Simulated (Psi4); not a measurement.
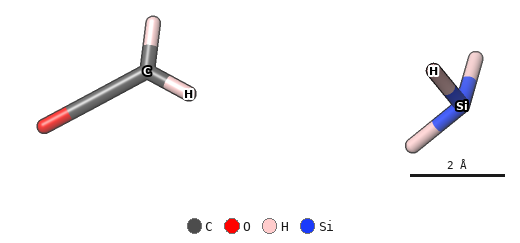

Fig. 1: The input geometry (stick view, seen at a tilt).

**Run report: C₂H₅OSi (charge −1), interaction calculation (part 1 of 3)**

System: C₂H₅OSi, charge −1.
Method: SAPT(DFT)/jun-cc-pVDZ, RHF (Psi4 1.11).

The geometry comes from this level: GFN2-xTB.

**Input file (input.inp)**
```
memory 1600 mb

molecule {
  0 1
  C     -1.837540    -0.387570     2.144080
  C     -1.945760    -0.761720     3.381100
  O     -2.050260    -1.100730     4.526920
  H     -2.666710    -0.443140     1.452570
  H     -0.908690    -0.019770     1.732770
  --
  -1 1
  Si     2.425310     0.693990    -3.020110
  H      1.599200    -0.024290    -4.001970
  H      1.633230     1.861250    -2.611120
  H      2.499620    -0.178910    -1.843390
  symmetry c1
  no_reorient
  no_com
}

set basis jun-cc-pVDZ
set scf_type df
set freeze_core true
set sapt_dft_functional b3lyp
set sapt_dft_grac_shift_a 0.17
set sapt_dft_grac_shift_b 0.2

e_tot, wfn = energy('sapt(dft)', return_wfn=True)
```

Launch command:
```bash
psi4 -n 1 input.inp input.out
```

**Output**
```
Psi4 1.11 release

         ---------------------------------------------------------
                            SAPT(DFT) Procedure

         ---------------------------------------------------------

Warning! The default value of SAPT_DFT_EXCH_DISP_SCALE_SCHEME has changed from DISP to FIXED. Please be careful comparing results with earlier versions.

  ==> Algorithm <==

   SAPT DFT Functional            B3LYP
   Monomer A GRAC Shift        0.170000
   Monomer B GRAC Shift        0.200000
   Delta HF                        True
   JK Algorithm                      DF

   Required computations:
     HF   (Dimer)
     HF   (Monomer A)
     HF   (Monomer B)
     DFT  (Monomer A)
     DFT  (Monomer B)

   => Loading Basis Set <=

    Name: JUN-CC-PVDZ
    Role: ORBITAL
    Keyword: BASIS

         ---------------------------------------------------------
                         SAPT(DFT): delta HF Dimer
         ---------------------------------------------------------
                                   SCF
                              RHF Reference
                        1 Threads,   1525 MiB Core
         ---------------------------------------------------------

  ==> Geometry <==

    Molecular point group: c1
    Full point group: C1

    Geometry (in Angstrom), charge = -1, multiplicity = 1:

       Center              X                  Y                   Z               Mass
    ------------   -----------------  -----------------  -----------------  -----------------
         C           -1.837540000000    -0.387570000000     2.144080000000    12.000000000000
         C           -1.945760000000    -0.761720000000     3.381100000000    12.000000000000
         O           -2.050260000000    -1.100730000000     4.526920000000    15.994914619570
         H           -2.666710000000    -0.443140000000     1.452570000000     1.007825032230
         H           -0.908690000000    -0.019770000000     1.732770000000     1.007825032230
         SI           2.425310000000     0.693990000000    -3.020110000000    27.976926534650
         H            1.599200000000    -0.024290000000    -4.001970000000     1.007825032230
         H            1.633230000000     1.861250000000    -2.611120000000     1.007825032230
         H            2.499620000000    -0.178910000000    -1.843390000000     1.007825032230

  Running in c1 symmetry.

  Rotational constants: A =      0.73699  B =      0.01441  C =      0.01421 [cm^-1]
  Rotational constants: A =  22094.43743  B =    432.07918  C =    425.90933 [MHz]
  Nuclear repulsion =   99.642525640889062

  Charge       = -1
  Multiplicity = 1
  Electrons    = 40
  Nalpha       = 20
  Nbeta        = 20

  ==> Algorithm <==

  SCF Algorithm Type is DF.
  DIIS enabled.
  MOM disabled.
  Fractional occupation disabled.
  Guess Type is SAD.
  Energy threshold   = 1.00e-08
  Density threshold  = 1.00e-08
  Integral threshold = 1.00e-12

  ==> Primary Basis <==

  Basis Set: JUN-CC-PVDZ
    Blend: JUN-CC-PVDZ
    Number of shells: 49
    Number of basis functions: 101
    Number of Cartesian functions: 105
    Spherical Harmonics?: true
    Max angular momentum: 2

   => Loading Basis Set <=

    Name: (JUN-CC-PVDZ AUX)
    Role: JKFIT
    Keyword: DF_BASIS_SCF

  ==> Integral Setup <==

  DFHelper Memory: AOs need 0.032 GiB; user supplied 1.118 GiB.
  SCF_SUBTYPE=INCORE selected. In-core MEM_DF algorithm will be used.
  Using in-core AOs.

  ==> MemDFJK: Density-Fitted J/K Matrices <==

    J tasked:                   Yes
    K tasked:                   Yes
    wK tasked:                   No
    Memory [MiB]:              1144
    Algorithm:                 Core
    Schwarz Cutoff:           1E-12
    Mask sparsity (%):      19.0962
    Fitting Condition:        1E-10

   => Auxiliary Basis Set <=

  Basis Set: (JUN-CC-PVDZ AUX)
    Blend: JUN-CC-PVDZ-JKFIT
    Number of shells: 165
    Number of basis functions: 473
    Number of Cartesian functions: 538
    Spherical Harmonics?: true
    Max angular momentum: 3

  Minimum eigenvalue in the overlap matrix is 2.0244049026E-04.
  Reciprocal condition number of the overlap matrix is 3.2102752577E-05.
    Using symmetric orthogonalization.

  ==> Pre-Iterations <==

  SCF Guess: Superposition of Atomic Densities via on-the-fly atomic UHF (no occupation information).

   -------------------------
    Irrep   Nso     Nmo
   -------------------------
     A        101     101
   -------------------------
    Total     101     101
   -------------------------

  ==> Iterations <==

                           Total Energy        Delta E     RMS |[F,P]|

   @DF-RHF iter SAD:  -440.89976753348247   -4.40900e+02   0.00000e+00
   @DF-RHF iter   1:  -442.23232366591986   -1.33256e+00   4.47693e-03 ADIIS/DIIS
   @DF-RHF iter   2:  -442.33892993743859   -1.06606e-01   2.38265e-03 ADIIS/DIIS
   @DF-RHF iter   3:  -442.36227833916729   -2.33484e-02   6.42287e-04 ADIIS/DIIS
   @DF-RHF iter   4:  -442.36496309306455   -2.68475e-03   2.08034e-04 ADIIS/DIIS
   @DF-RHF iter   5:  -442.36567061504911   -7.07522e-04   7.72427e-05 DIIS
   @DF-RHF iter   6:  -442.36574216938374   -7.15543e-05   2.86837e-05 DIIS
   @DF-RHF iter   7:  -442.36576367810744   -2.15087e-05   1.20877e-05 DIIS
   @DF-RHF iter   8:  -442.36576659990777   -2.92180e-06   3.18413e-06 DIIS
   @DF-RHF iter   9:  -442.36576680418261   -2.04275e-07   8.62896e-07 DIIS
   @DF-RHF iter  10:  -442.36576682158847   -1.74059e-08   2.84036e-07 DIIS
   @DF-RHF iter  11:  -442.36576682315672   -1.56825e-09   6.47792e-08 DIIS
   @DF-RHF iter  12:  -442.36576682323869   -8.19682e-11   1.36940e-08 DIIS
   @DF-RHF iter  13:  -442.36576682324278   -4.09273e-12   2.74039e-09 DIIS
  Energy and wave function converged.

  ==> Post-Iterations <==

    Orbital Energies [Eh]
    ---------------------

    Doubly Occupied:

       1A    -68.532267     2A    -20.567300     3A    -11.330489
       4A    -11.184883     5A     -5.881942     6A     -3.987361
       7A     -3.987337     8A     -3.986056     9A     -1.383793
      10A     -0.995321    11A     -0.689956    12A     -0.616231
      13A     -0.577873    14A     -0.561947    15A     -0.485141
      16A     -0.479687    17A     -0.305166    18A     -0.262651
      19A     -0.261387    20A     -0.042724

    Virtual:

      21A      0.134501    22A      0.147471    23A      0.162502
      24A      0.174197    25A      0.176850    26A      0.191511
      27A      0.197674    28A      0.206741    29A      0.212088
      30A      0.214769    31A      0.232743    32A      0.259309
      33A      0.295998    34A      0.319942    35A      0.352881
      36A      0.364731    37A      0.376919    38A      0.378101
      39A      0.381224    40A      0.386293    41A      0.409583
      42A      0.455426    43A      0.470529    44A      0.576168
      45A      0.688191    46A      0.690807    47A      0.698157
      48A      0.745555    49A      0.752870    50A      0.755769
      51A      0.786938    52A      0.832222    53A      0.833949
      54A      0.841109    55A      0.846992    56A      0.881593
      57A      0.890246    58A      0.922717    59A      0.956983
      60A      0.998038    61A      1.042410    62A      1.100340
      63A      1.188347    64A      1.189702    65A      1.251757
      66A      1.302377    67A      1.384162    68A      1.385593
      69A      1.397740    70A      1.408809    71A      1.455710
      72A      1.524993    73A      1.529479    74A      1.608755
      75A      1.704003    76A      1.729965    77A      1.794519
      78A      1.794747    79A      1.814314    80A      1.909682
      81A      1.951249    82A      2.038915    83A      2.115000
      84A      2.115544    85A      2.155197    86A      2.223284
      87A      2.242008    88A      2.403829    89A      2.439705
      90A      2.489899    91A      2.493042    92A      2.498383
      93A      2.704394    94A      2.913688    95A      2.975023
      96A      3.035031    97A      3.061809    98A      3.230707
      99A      3.645185   100A      3.819495   101A      4.129058

    Final Occupation by Irrep:
              A
    DOCC [    20 ]
    NA   [    20 ]
    NB   [    20 ]

  @DF-RHF Final Energy:  -442.36576682324278

   => Energetics <=

    Nuclear Repulsion Energy =             99.6425256408890618
    One-Electron Energy =                -811.7775618969122888
    Two-Electron Energy =                 269.7692694327804475
    Total Energy =                       -442.3657668232427795

Computation Completed

Properties will be evaluated at   0.000000,   0.000000,   0.000000 [a0]

Properties computed using the SCF density matrix

 Multipole Moments:

 ------------------------------------------------------------------------------------
     Multipole            Electronic (a.u.)      Nuclear  (a.u.)        Total (a.u.)
 ------------------------------------------------------------------------------------

 L = 1.  Multiply by 2.5417464519 to convert [e a0] to [Debye]
 Dipole X            :          0.7664933           -5.6519630           -4.8854697
 Dipole Y            :          7.9091997           -9.0528842           -1.1436845
 Dipole Z            :        -36.3621890           41.2220322            4.8598431
 Magnitude           :                                                    6.9852633

 ------------------------------------------------------------------------------------

	total time  =          2 seconds =       0.03 minutes

   => Loading Basis Set <=

    Name: JUN-CC-PVDZ
    Role: ORBITAL
    Keyword: BASIS

         ---------------------------------------------------------
                       SAPT(DFT): delta HF Monomer A
         ---------------------------------------------------------
                                   SCF
                              RHF Reference
                        1 Threads,   1525 MiB Core
         ---------------------------------------------------------

  ==> Geometry <==

    Molecular point group: c1
    Full point group: C1

    Geometry (in Angstrom), charge = 0, multiplicity = 1:

       Center              X                  Y                   Z               Mass
    ------------   -----------------  -----------------  -----------------  -----------------
         C           -1.837540000000    -0.387570000000     2.144080000000    12.000000000000
         C           -1.945760000000    -0.761720000000     3.381100000000    12.000000000000
         O           -2.050260000000    -1.100730000000     4.526920000000    15.994914619570
         H           -2.666710000000    -0.443140000000     1.452570000000     1.007825032230
         H           -0.908690000000    -0.019770000000     1.732770000000     1.007825032230
      Gh(SI)          2.425310000000     0.693990000000    -3.020110000000    27.976926534650
      Gh(H)           1.599200000000    -0.024290000000    -4.001970000000     1.007825032230
      Gh(H)           1.633230000000     1.861250000000    -2.611120000000     1.007825032230
      Gh(H)           2.499620000000    -0.178910000000    -1.843390000000     1.007825032230

  Running in c1 symmetry.

  Rotational constants: A =      0.73699  B =      0.01441  C =      0.01421 [cm^-1]
  Rotational constants: A =  22094.43743  B =    432.07918  C =    425.90933 [MHz]
  Nuclear repulsion =   57.894890409721604

  Charge       = 0
  Multiplicity = 1
  Electrons    = 22
  Nalpha       = 11
  Nbeta        = 11

   => Loading Basis Set <=

    Name: (JUN-CC-PVDZ AUX)
    Role: JKFIT
    Keyword: DF_BASIS_SCF

  Using user-supplied JK object.

Re-using passed JK object instead of rebuilding
  ==> Integral Setup <==

  Minimum eigenvalue in the overlap matrix is 2.0244049026E-04.
  Reciprocal condition number of the overlap matrix is 3.2102752577E-05.
    Using symmetric orthogonalization.

  ==> Iterations <==

                           Total Energy        Delta E     RMS |[F,P]|

   @DF-RHF iter SAD:  -150.79674290204645   -1.50797e+02   0.00000e+00
   @DF-RHF iter   1:  -151.65690914430462   -8.60166e-01   4.00410e-03 ADIIS/DIIS
   @DF-RHF iter   2:  -151.71476769228798   -5.78585e-02   2.35383e-03 ADIIS/DIIS
   @DF-RHF iter   3:  -151.73573162908238   -2.09639e-02   5.53882e-04 ADIIS/DIIS
   @DF-RHF iter   4:  -151.73751239903871   -1.78077e-03   1.75726e-04 ADIIS/DIIS
   @DF-RHF iter   5:  -151.73794236968067   -4.29971e-04   6.51640e-05 DIIS
   @DF-RHF iter   6:  -151.73799503076032   -5.26611e-05   2.66293e-05 DIIS
   @DF-RHF iter   7:  -151.73801297817329   -1.79474e-05   1.15433e-05 DIIS
   @DF-RHF iter   8:  -151.73801557929954   -2.60113e-06   2.63658e-06 DIIS
   @DF-RHF iter   9:  -151.73801571137452   -1.32075e-07   5.70486e-07 DIIS
   @DF-RHF iter  10:  -151.73801571734796   -5.97345e-09   2.01695e-07 DIIS
   @DF-RHF iter  11:  -151.73801571789167   -5.43707e-10   1.72357e-08 DIIS
   @DF-RHF iter  12:  -151.73801571789627   -4.60432e-12   2.95887e-09 DIIS
  Energy and wave function converged.

  ==> Post-Iterations <==

    Final Occupation by Irrep:
              A
    DOCC [    11 ]
    NA   [    11 ]
    NB   [    11 ]

  @DF-RHF Final Energy:  -151.73801571789627

   => Energetics <=

    Nuclear Repulsion Energy =             57.8948904097216044
    One-Electron Energy =                -320.3353819674357510
    Two-Electron Energy =                 110.7024758398178932
    Total Energy =                       -151.7380157178962463

Computation Completed

Properties will be evaluated at   0.000000,   0.000000,   0.000000 [a0]

Properties computed using the SCF density matrix
```

The Psi4 run behind this (9 atoms in its input) took 44 s (wall time) on one thread of AMD EPYC 7B13 (Zen 3). The host was shared, so the time is rough.
